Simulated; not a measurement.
# The 1T-PdS2 monolayer between two gates

How does the 1T-PdS2 monolayer take up charge from its gate?

Calculated with an electronic-structure code; plane-wave DFT, PBE-D3(BJ), built-in PAW.

## Step 1: Set-up

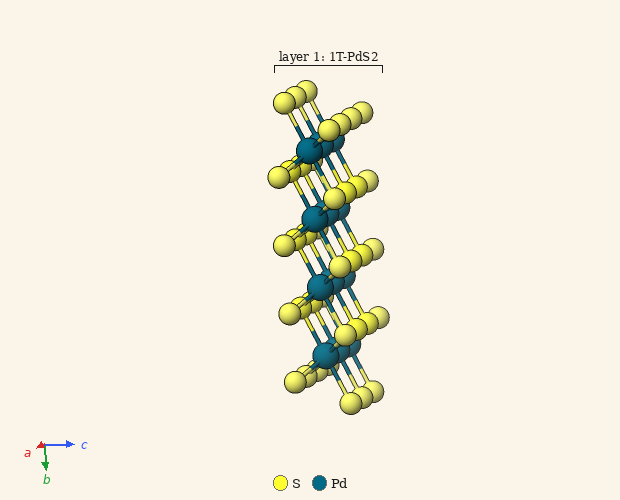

Start, viewed from the side, with the c axis across the page; sulfur yellow, palladium blue. 2×3×1 cells are drawn. Some periodic images of atoms are drawn too.

The cell holds 3 atoms: 2 S and 1 Pd. Its edges and angles: a = 3.550 Å, b = 3.550 Å, c = 35.378 Å, α = 90.0°, β = 90.0°, γ = 120.0°. Vacuum lies along c.

## Step 2: Relaxation

The starting cell is a guess, so the in-plane lattice and the atoms are relaxed first, with the slab cut off from its images along the normal.

The input, input.yaml:

```yaml
crystal:
  lattice:
    - [3.55, 0.0, 0.0]
    - [-1.775, 3.0743901834, 0.0]
    - [0.0, 0.0, 35.378263221]
  atoms:
    - { symbol: S, position: [0.6666666667, 0.3333333333, 0.4692146671] }
    - { symbol: Pd, position: [0.0, 0.0, 0.5] }
    - { symbol: S, position: [0.3333333333, 0.6666666667, 0.5307853329] }
  periodic: [true, true, false]
kpoints:
  mp_grid: { grid: [12, 12, 1] }
hamiltonian:
  xc: pbe
  dispersion: d3bj
scf:
  occupations: { method: fermi_dirac, width: 0.05 }
  convergence: { dr2_threshold: 1.0e-09 }
relax:
  f_tol: 0.004
  max_steps: 90
  cell: {}
output:
  write_potential: true
  write_density: true
  volumetric_format: npy
```

Started as:

```console
$ dft run input.yaml --threads 4 --pin off --max-ram 8192MiB --backend cpu --events-out ev --progress --plain --runs-dir out
```

Numbers of over 12 decimals in the logs are rounded to 6 here.

The log of the run:

```text
Warning: relax.cell: scf.convergence.dr2_threshold = 1e-9 eV is looser than the 2.02278880489e-10 eV advised for a relaxation that steers and ends on the stress (1e-10 eV for each atom of the cell: 3, times the square of relax.cell.stress_2d_tol = 0.05 N/m over 12.2 Å (the atoms' height at the walk's start and 5 Å past either face), 4.106e-2 GPa, over a crystal's default 0.05). What an SCF threshold leaves in a stress goes as its square root, and in the free energy as the threshold itself, and one threshold admits the most on a small cell: [figures from the program's tests cut] Set scf.convergence.dr2_threshold to 2.02278880489e-10 eV or tighter. [rest of the remark cut]
Engine: dft, x86_64-unknown-linux-gnu
Pseudopotentials: kind: paw
Pseudopotential: S, paw, valence charge 6, recommended cutoff 420 eV (normal), S.paw
Pseudopotential: Pd, paw, valence charge 18, recommended cutoff 420 eV (normal), Pd.paw
Functional definition: PBE
  parameter kappa = 0.804
  parameter beta = 0.066725
  exchange = pbe_x(kappa = kappa, mu = beta*pi^2/3)
  correlation = pbe_c(beta = beta)
Crystal: 3 atoms, lattice volume = 386.121 Å³
Basis set: ecut = 420 eV, 7457 PW (Γ), exchange–correlation on 48×48×480 points (8 copies of the dense FFT grid, shifted against one another)
Bands: 19, of which v1, the nominal top of the filled ones, is band 15 counted from 1 (14 counted from 0)
Symmetry: 12 space group operations
Space group: P-3m1 (ITA 164), of the structure as read, at distance tolerance 7.3e-5 Å
k-points: 19 of 144
Non-local potential: S, projectors of the file, l = 0: 2, l = 1: 2, l = 2: 2
Non-local potential: Pd, projectors of the file, l = 0: 2, l = 1: 2, l = 2: 2, l = 3: 1
PAW form: soft (Blöchl's): semilocal exchange-correlation on the pseudo side does not see the compensation charge
PAW one-centre angular grid: S, 110 points (default); XC on 64 Gauss nodes
PAW one-centre angular grid: Pd, 590 points (default); XC on 64 Gauss nodes
Initial density: superposition of atomic densities (neutral atoms: chi_scale 0, normalization atom), corrected by the library's trained network
Initial wavefunctions: pseudopotential atomic-orbital guess
Functional: x = pbe(κ = 0.804, μ = 0.219515), c = pbe(β = 0.066725)
SCF iter   1: F=—  HF=-8778.041146 eV  |F-HF|=—  |Δ(HF+E_count)|=         —  Δρ=1.90e-3  dr2=1.11e-2  ethr=1.77e-3  ⟨swp⟩=16.1  Hψ=3777  notcnv=0
preconditioner: auto → Resta (q_TF=auto, 1.782 Å⁻¹)  ε∞=1.9  [insulator: Δε(μ)=1.081 eV  Ē_g=9.473 eV  σ=0.050 eV  W_gap=1.00  n_scr=20 (ndim 8)  ℏωp=8.9 eV  f_vac=0.826  D(μ)=0.00/eV (n_scr^D=0)  ε∞_Penn≈1.9  vacuum switching on, ρ_ref=6.5e-3 e/Å³]
SCF iter   2: F=—  HF=-8778.039983 eV  |F-HF|=—  |Δ(HF+E_count)|=   1.16e-3  Δρ=1.02e-3  dr2=3.23e-3  ethr=3.71e-5  ⟨swp⟩=3.4  Hψ=1034  notcnv=0
SCF iter   3: F=—  HF=-8778.040299 eV  |F-HF|=—  |Δ(HF+E_count)|=   3.16e-4  Δρ=8.25e-4  dr2=3.67e-3  ethr=1.08e-5  ⟨swp⟩=3.6  Hψ=878  notcnv=0
SCF iter   4: F=—  HF=-8778.039771 eV  |F-HF|=—  |Δ(HF+E_count)|=   5.28e-4  Δρ=9.40e-5  dr2=4.10e-5  ethr=1.08e-5  ⟨swp⟩=2.6  Hψ=612  notcnv=0
SCF iter   5: F=—  HF=-8778.039729 eV  |F-HF|=—  |Δ(HF+E_count)|=   4.12e-5  Δρ=6.21e-5  dr2=1.30e-5  ethr=1.37e-7  ⟨swp⟩=3.2  Hψ=832  notcnv=0
SCF iter   6: F=—  HF=-8778.039728 eV  |F-HF|=—  |Δ(HF+E_count)|=   1.75e-6  Δρ=2.67e-5  dr2=2.00e-6  ethr=4.34e-8  ⟨swp⟩=2.9  Hψ=740  notcnv=0
SCF iter   7: F=—  HF=-8778.039776 eV  |F-HF|=—  |Δ(HF+E_count)|=   4.80e-5  Δρ=9.42e-6  dr2=3.50e-7  ethr=6.66e-9  ⟨swp⟩=2.7  Hψ=749  notcnv=0
SCF iter   8: F=—  HF=-8778.039776 eV  |F-HF|=—  |Δ(HF+E_count)|=   6.38e-8  Δρ=3.20e-6  dr2=2.87e-8  ethr=1.17e-9  ⟨swp⟩=3.2  Hψ=700  notcnv=0
SCF iter   9: F=-8778.039776 eV  HF=-8778.039776 eV  |F-HF|=7.89e-10  |Δ(HF+E_count)|=   3.32e-9  Δρ=2.65e-7  dr2=2.60e-10  ethr=3.33e-12  ⟨swp⟩=11.1  Hψ=3527  notcnv=0
SCF 1 converged in 9 iterations: F = -8778.039776 eV  dr2 = 2.60e-10
  greatest PAW one-centre occupation: 0.999 electrons in one spin orbital (limit 2), on the Pd atom at site 1 (counted from 0), in its partial waves of l = 0
relax step   1: F+E_penalty+E_count = -8778.03977558 eV  Δ(F+E_penalty+E_count) = +0.000e0 eV  max|allowed force component| = 1.722e0 eV/Å  Δτ_max = 0.0000 Å  P = +4.775 N/m  Ω = 386.121 Å³  fix = [c, alpha, beta]  reactions: c +0.000 N/m  (9 SCF iters, accepted)
Crystal: 3 atoms, lattice volume = 379.732 Å³
Basis set: ecut = 420 eV, 7349 PW (Γ), exchange–correlation on 48×48×480 points (8 copies of the dense FFT grid, shifted against one another)
Initial density: handed on by an earlier stage of this run
Initial wavefunctions: those handed on with the density
iter 1 solved again at ethr=1.04e-4 eV; its pass at ethr=3.10e-3 eV (dr2=3.12e-2 eV) is discarded
SCF iter   1: F=—  HF=-8778.296076 eV  |F-HF|=—  |Δ(HF+E_count)|=         —  Δρ=4.67e-3  dr2=2.93e-2  ethr=1.04e-4  ⟨swp⟩=3.2  Hψ=3253  notcnv=0
preconditioner: auto → Resta (q_TF=auto, 1.787 Å⁻¹)  ε∞=2.0  [insulator: Δε(μ)=1.248 eV  Ē_g=9.030 eV  σ=0.050 eV  W_gap=1.00  n_scr=20 (ndim 8)  ℏωp=8.9 eV  f_vac=0.818  D(μ)=0.00/eV (n_scr^D=0)  ε∞_Penn≈2.0  vacuum switching on, ρ_ref=5.9e-3 e/Å³]
SCF iter   2: F=—  HF=-8778.291415 eV  |F-HF|=—  |Δ(HF+E_count)|=   4.66e-3  Δρ=2.27e-3  dr2=7.13e-3  ethr=9.76e-5  ⟨swp⟩=1.5  Hψ=432  notcnv=0
SCF iter   3: F=—  HF=-8778.291960 eV  |F-HF|=—  |Δ(HF+E_count)|=   5.44e-4  Δρ=9.24e-4  dr2=4.57e-3  ethr=2.38e-5  ⟨swp⟩=2.9  Hψ=773  notcnv=0
SCF iter   4: F=—  HF=-8778.291268 eV  |F-HF|=—  |Δ(HF+E_count)|=   6.92e-4  Δρ=3.01e-4  dr2=2.89e-4  ethr=1.52e-5  ⟨swp⟩=2.8  Hψ=578  notcnv=0
SCF iter   5: F=—  HF=-8778.291257 eV  |F-HF|=—  |Δ(HF+E_count)|=   1.07e-5  Δρ=1.51e-4  dr2=7.28e-5  ethr=9.62e-7  ⟨swp⟩=3.1  Hψ=762  notcnv=0
SCF iter   6: F=—  HF=-8778.291122 eV  |F-HF|=—  |Δ(HF+E_count)|=   1.35e-4  Δρ=5.69e-5  dr2=8.92e-6  ethr=2.43e-7  ⟨swp⟩=2.7  Hψ=674  notcnv=0
SCF iter   7: F=—  HF=-8778.291113 eV  |F-HF|=—  |Δ(HF+E_count)|=   8.38e-6  Δρ=5.19e-6  dr2=1.47e-7  ethr=2.97e-8  ⟨swp⟩=3.0  Hψ=762  notcnv=0
SCF iter   8: F=—  HF=-8778.291162 eV  |F-HF|=—  |Δ(HF+E_count)|=   4.87e-5  Δρ=2.20e-6  dr2=2.00e-8  ethr=4.89e-10  ⟨swp⟩=3.6  Hψ=836  notcnv=0
SCF iter   9: F=—  HF=-8778.291162 eV  |F-HF|=—  |Δ(HF+E_count)|=   3.58e-9  Δρ=6.17e-7  dr2=1.06e-9  ethr=6.68e-11  ⟨swp⟩=3.0  Hψ=692  notcnv=0
SCF iter  10: F=-8778.291162 eV  HF=-8778.291162 eV  |F-HF|=6.91e-11  |Δ(HF+E_count)|=  3.13e-10  Δρ=6.25e-8  dr2=9.03e-12  ethr=3.33e-12  ⟨swp⟩=11.4  Hψ=2763  notcnv=0
SCF 2 converged in 10 iterations: F = -8778.291162 eV  dr2 = 9.03e-12
relax step   2: F+E_penalty+E_count = -8778.29116211 eV  Δ(F+E_penalty+E_count) = -2.514e-1 eV  max|allowed force component| = 3.668e-2 eV/Å  Δτ_max = 0.1601 Å  P = -0.109 N/m  Ω = 379.732 Å³  energy of the carried Pulay correction = +1.932e-4 eV  fix = [c, alpha, beta]  reactions: c -0.000 N/m  (10 SCF iters, accepted)
Crystal: 3 atoms, lattice volume = 378.378 Å³
Basis set: ecut = 420 eV, 7337 PW (Γ), exchange–correlation on 48×48×480 points (8 copies of the dense FFT grid, shifted against one another)
iter 1 solved again at ethr=8.84e-7 eV; its pass at ethr=3.10e-3 eV (dr2=2.65e-4 eV) is discarded
SCF iter   1: F=—  HF=-8778.291784 eV  |F-HF|=—  |Δ(HF+E_count)|=         —  Δρ=3.11e-4  dr2=3.22e-4  ethr=8.84e-7  ⟨swp⟩=3.6  Hψ=2936  notcnv=0
preconditioner: auto → Resta (q_TF=auto, 1.788 Å⁻¹)  ε∞=2.0  [insulator: Δε(μ)=1.236 eV  Ē_g=9.028 eV  σ=0.050 eV  W_gap=1.00  n_scr=20 (ndim 8)  ℏωp=9.0 eV  f_vac=0.818  D(μ)=0.00/eV (n_scr^D=0)  ε∞_Penn≈2.0  vacuum switching on, ρ_ref=5.9e-3 e/Å³]
SCF iter   2: F=—  HF=-8778.291796 eV  |F-HF|=—  |Δ(HF+E_count)|=   1.18e-5  Δρ=2.86e-4  dr2=3.79e-4  ethr=8.84e-7  ⟨swp⟩=2.5  Hψ=628  notcnv=0
SCF iter   3: F=—  HF=-8778.291734 eV  |F-HF|=—  |Δ(HF+E_count)|=   6.19e-5  Δρ=1.09e-4  dr2=2.10e-5  ethr=8.84e-7  ⟨swp⟩=3.4  Hψ=718  notcnv=0
SCF iter   4: F=—  HF=-8778.291623 eV  |F-HF|=—  |Δ(HF+E_count)|=   1.11e-4  Δρ=1.75e-5  dr2=7.59e-7  ethr=7.01e-8  ⟨swp⟩=2.8  Hψ=654  notcnv=0
SCF iter   5: F=—  HF=-8778.291670 eV  |F-HF|=—  |Δ(HF+E_count)|=   4.66e-5  Δρ=4.64e-6  dr2=5.48e-8  ethr=2.53e-9  ⟨swp⟩=3.5  Hψ=827  notcnv=0
SCF iter   6: F=—  HF=-8778.291670 eV  |F-HF|=—  |Δ(HF+E_count)|=   1.33e-8  Δρ=2.60e-6  dr2=2.01e-8  ethr=1.83e-10  ⟨swp⟩=2.7  Hψ=715  notcnv=0
SCF iter   7: F=-8778.291670 eV  HF=-8778.291670 eV  |F-HF|=5.04e-10  |Δ(HF+E_count)|=   4.07e-9  Δρ=4.02e-7  dr2=4.24e-10  ethr=3.33e-12  ⟨swp⟩=10.4  Hψ=3315  notcnv=0
SCF 3 converged in 7 iterations: F = -8778.291670 eV  dr2 = 4.24e-10
relax step   3: F+E_penalty+E_count = -8778.29166968 eV  Δ(F+E_penalty+E_count) = -5.076e-4 eV  max|allowed force component| = 3.381e-3 eV/Å  Δτ_max = 0.0073 Å  P = -0.076 N/m  Ω = 378.378 Å³  energy of the carried Pulay correction = +2.345e-4 eV  fix = [c, alpha, beta]  reactions: c -0.000 N/m  (7 SCF iters, accepted)
[...]
relax step   4: F+E_penalty+E_count = -8778.29171737 eV  Δ(F+E_penalty+E_count) = -4.769e-5 eV  max|allowed force component| = 3.146e-3 eV/Å  Δτ_max = 0.0013 Å  P = -0.019 N/m  Ω = 377.889 Å³  energy of the carried Pulay correction = +2.495e-4 eV  fix = [c, alpha, beta]  reactions: c -0.000 N/m  (6 SCF iters, accepted)
Initial wavefunctions: pseudopotential atomic-orbital guess (no wavefunctions were taken with the density)
iter 1 solved again at ethr=9.42e-7 eV; its pass at ethr=3.10e-3 eV (dr2=2.83e-4 eV) is discarded
SCF iter   1: F=—  HF=-8778.291564 eV  |F-HF|=—  |Δ(HF+E_count)|=         —  Δρ=1.38e-5  dr2=1.21e-7  ethr=9.42e-7  ⟨swp⟩=4.4  Hψ=4821  notcnv=0
eigensolver tolerance schedule: the retry pair's looser diagonalisation over-reported the residual by 2336.73 of it (diagonalisation noise at 2.45 of the residual, at the tolerance the schedule requests for it); recorded, not acted on — ethr = c·dr2/N_el stays at c = 1.0e-1
preconditioner: auto → Resta (q_TF=auto, 1.789 Å⁻¹)  ε∞=2.0  [insulator: Δε(μ)=1.229 eV  Ē_g=9.032 eV  σ=0.050 eV  W_gap=1.00  n_scr=20 (ndim 8)  ℏωp=9.0 eV  f_vac=0.818  D(μ)=0.00/eV (n_scr^D=0)  ε∞_Penn≈2.0  vacuum switching on, ρ_ref=5.9e-3 e/Å³]
SCF iter   2: F=—  HF=-8778.291498 eV  |F-HF|=—  |Δ(HF+E_count)|=   6.59e-5  Δρ=6.58e-6  dr2=2.73e-8  ethr=4.03e-10  ⟨swp⟩=5.4  Hψ=1296  notcnv=0
SCF iter   3: F=—  HF=-8778.291498 eV  |F-HF|=—  |Δ(HF+E_count)|=   2.13e-8  Δρ=1.81e-6  dr2=1.46e-8  ethr=9.08e-11  ⟨swp⟩=2.9  Hψ=763  notcnv=0
SCF iter   4: F=—  HF=-8778.291498 eV  |F-HF|=—  |Δ(HF+E_count)|=  5.86e-10  Δρ=1.31e-6  dr2=7.74e-9  ethr=4.88e-11  ⟨swp⟩=3.0  Hψ=712  notcnv=0
SCF iter   5: F=—  HF=-8778.291498 eV  |F-HF|=—  |Δ(HF+E_count)|=  9.37e-10  Δρ=5.60e-7  dr2=1.16e-9  ethr=2.58e-11  ⟨swp⟩=1.6  Hψ=432  notcnv=0
SCF iter   6: F=-8778.291498 eV  HF=-8778.291498 eV  |F-HF|=2.02e-10  |Δ(HF+E_count)|=  5.57e-10  Δρ=8.12e-8  dr2=1.33e-11  ethr=3.33e-12  ⟨swp⟩=15.3  Hψ=3055  notcnv=0
SCF 5 converged in 6 iterations: F = -8778.291498 eV  dr2 = 1.33e-11
relax step   5: F+E_penalty+E_count = -8778.29149774 eV  Δ(F+E_penalty+E_count) = +2.196e-4 eV  max|allowed force component| = 3.023e-3 eV/Å  Δτ_max = 0.0000 Å  P = -0.020 N/m  Ω = 377.889 Å³  fix = [c, alpha, beta]  reactions: c -0.000 N/m  stress off target by 2.00e-2 N/m on what of the cell is left free  SCF on the basis re-selected at this cell (its energy is not comparable with the rows above)  (6 SCF iters)
basis re-selected at this cell: Δ(F+E_penalty+E_count) = +2.196e-4 eV, ΔP = -0.001 N/m vs the last step (what re-selecting the basis moved, of the pressure what is left beyond the Pulay correction that the steps carried, after the strain that the cell walked since its last selection, with what the two solves' SCF thresholds leave and, on support functions, any second-order correction that the steps lacked; it is no m [...]
SCF converged after 6 iterations
Free energy (F): -8778.291498 eV
Harris-Foulkes:  -8778.291498 eV  (|F-HF|=2.02e-10)
Internal energy: -8778.291497 eV  (E = F + TS)
E sigma→0 (E₀):  -8778.291497 eV
Entropy (-TS):   -0.000001 eV (-0.000 meV/atom)
Fermi energy:    -5.666712 eV
--- Per-component energies (eV) ---
  E_band       = -764.954900
  E_kinetic    = 723.058897
  E_local      = -61983.067469  (includes V_loc(G=0)·N_el)
  E_nonlocal   = 272.187091
  E_hartree    = 30472.192877
  E_xc         = -361.906832
  E_vxc        = -385.208979  (∫ρ·V_xc dr)
  E_paw        = -4948.824376  (= ΣΔE_a)
  E_vpaw       = -336.310225  (= ΣTr[D̂ρ^β])
  E_aug_tail   = 0.000213  (compensation charges beyond the density's cutoff)
  E_ewald      = 27048.856735
  E_disp       = -0.788632  (pairwise vdW)
  E_smearing   = -0.000001  (= −TS)
  E_closure    = -0.000000  (closes the sum)
  Σ components = -8778.291498   (vs F -8778.291498, Δ=0.00e0)
--- Forces (eV/Å), atoms counted from 1 ---
  atom   1  S      0.00000000    -0.00000000     0.00302327
  atom   2  Pd    -0.00000000     0.00000000     0.00000000
  atom   3  S     -0.00000000     0.00000000    -0.00302327
  max |Σ_I F_I| component: 2.31e-18 eV/Å
--- 2D stress c σ (N/m, compression-positive) ---
       -0.019952       0.000000       0.000000
        0.000000      -0.019952       0.000000
        0.000000       0.000000      -0.000000
  P = ½ c Tr σ = -0.0200 N/m
--- Band table (eV; the first three rows and the last of 19) ---
  k-point 0: bands = [... 11 lower, -7.3059, -6.9332, -6.2891, -6.2891, -3.7124, -3.7124, -0.6951, -0.4372]
  k-point 1: bands = [... 11 lower, -7.4726, -6.8096, -6.3864, -6.2945, -4.0846, -3.8029, -0.5366, -0.3180]
  k-point 2: bands = [... 11 lower, -7.8694, -6.6212, -6.5238, -6.3809, -4.7980, -3.9720, -0.1478, -0.0049]
  k-point 18: bands = [... 11 lower, -8.9097, -8.4610, -7.3619, -7.3619, -4.7434, -4.7434, 1.4145, 2.6502]
  the weakly bound empty levels are not read free of the cell's end (no_gap_told)
--- Relaxed structure (4 steps of the walk, 4 accepted, 1 SCFs on fresh bases) ---
  F+E_penalty+E_count = -8778.29149774 eV   max|allowed force component| = 3.023e-3 eV/Å   (the final SCF, on the basis selected at the relaxed cell)
  cell:  # Å, volume = 377.8894 Å³
    - [3.511954, 0, 0]
    - [-1.755977, 3.041441, 0]
    - [0, 0, 35.378263221]
  atoms:
    - { symbol: S, position: [0.666667, 0.333333, 0.464445] }
    - { symbol: Pd, position: [0, 0, 0.500000] }
    - { symbol: S, position: [0.333333, 0.666667, 0.535555] }
```

Run time: 7.5 s. Hardware: 4 threads of AMD EPYC 9R14 (Zen 4), shared host; peak memory 0.75 GiB.

Relaxation path:

```csv
step,energy less that of the first step (eV),largest force component (eV/Å),volume (Å³)
1,0.0000,1.7217,386.12
2,-0.2514,0.0367,379.73
3,-0.2519,0.0034,378.38
4,-0.2519,0.0031,377.89
5*,-0.2517,0.0030,377.89
```

Relaxation steps marked * repeat the geometry before them on a plane-wave basis chosen anew for their cell, so energy and pressure can jump there.

The run keeps the 12 symmetry operations that it works with, so distortions that break them were not tested.

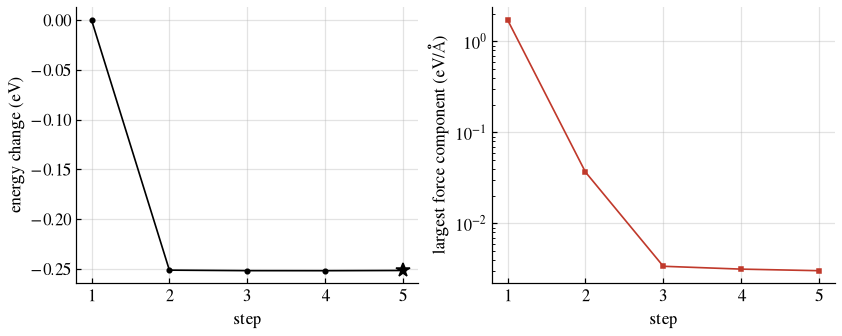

Energy and largest force along the relaxation. Stars mark steps on a basis chosen anew.

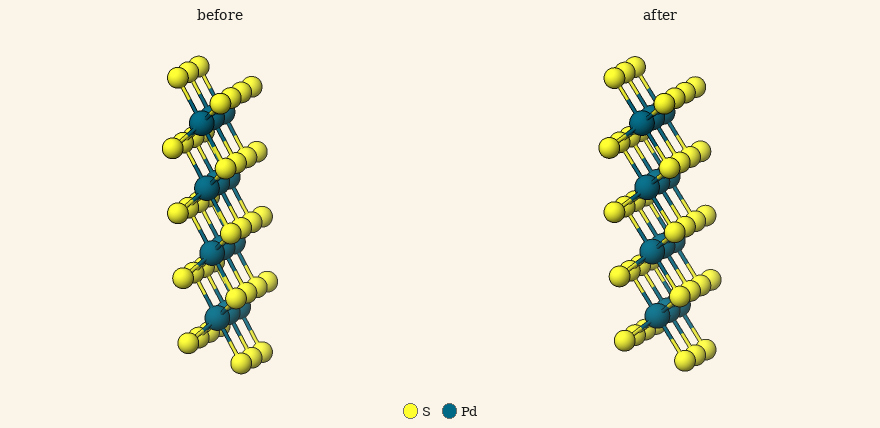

Before and after, at one scale.

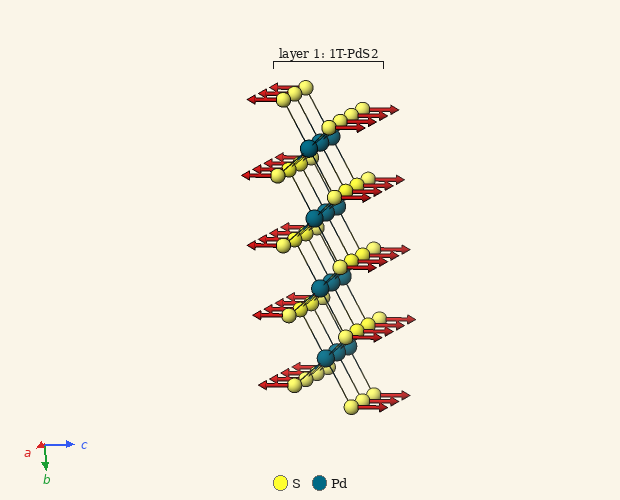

Displacements in the relaxation, exaggerated, measured against the changing cell; the longest in the cell stands for 0.17 Å. 2×3×1 cells are drawn. Some periodic images of atoms are drawn too.

```csv
cell as run,before,after,change
a (Å),3.550,3.512,-1.1 %
b (Å),3.550,3.512,-1.1 %
```

The atoms that moved most (Å, along periodic axes as changes of fractional coordinates times the final cell, across vacuum about the mean position):

```csv
atom,dx,dy,dz,length
S1,0.000,0.000,-0.169,0.169
S3,0.000,0.000,0.169,0.169
```

Final coordinates:

```cif
data_structure
_symmetry_space_group_name_H-M 'P 1'
_symmetry_Int_Tables_number 1
_cell_length_a 3.5120
_cell_length_b 3.5120
_cell_length_c 35.3783
_cell_angle_alpha 90.000
_cell_angle_beta 90.000
_cell_angle_gamma 120.000
_cell_volume 377.89
loop_
_atom_site_label
_atom_site_type_symbol
_atom_site_fract_x
_atom_site_fract_y
_atom_site_fract_z
_atom_site_occupancy
S1 S 0.66667 0.33333 0.46445 1
Pd2 Pd 0.00000 0.00000 0.50000 1
S3 S 0.33333 0.66667 0.53555 1
```

The lattice constant a goes from 3.550 to 3.512 Å.

(Continued in part 2 of 4.)

[Logs are printed without paths, hosts, clocks, repeated set-up lines and the standing remarks that a program may print on its own settings, such as how far it seeks lower states.]

[Hosts, paths, dates, database ids (printed as entryN), source tags and the programs' standing remarks are cut or masked in the printed files.]

[Maps of the electrostatic potential energy from the program leave out the sawtooth potential of an applied field or a dipole correction, so their vacuum need not be flat; planar profiles and work functions include it.]
